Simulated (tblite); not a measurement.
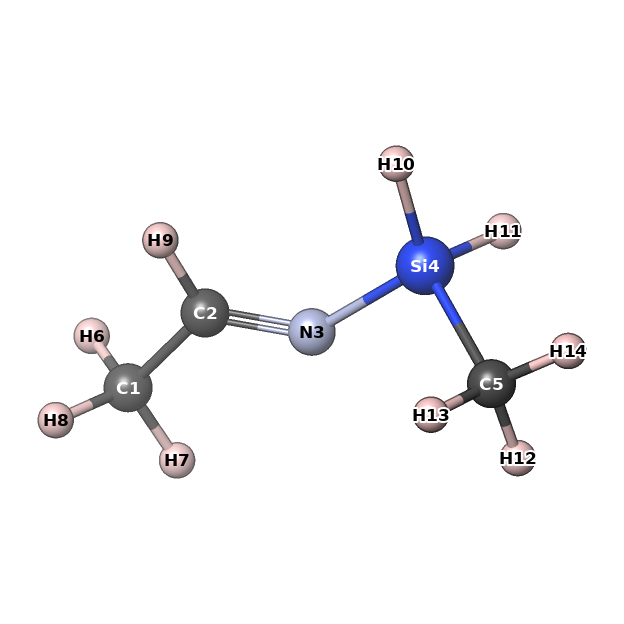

Atoms fade into the background with distance from the viewer. The geometry was computed by an optimisation with GFN2-xTB. A GFN2-xTB frequency run at this geometry shows a minimum.

> Which atoms or bonds are stereogenic?

Double bonds: C2=N3.

> Assign CIP descriptors.

C2=N3: E.

> Write the isomeric SMILES.

C/C=N/[SiH2]C

The GFN2-xTB harmonic vibrations run behind this (14 atoms in its input) needed 0.51 s of wall time on one thread of Arm Neoverse N1, with a peak memory of 0.18 GiB. The host was shared, so the time is rough.
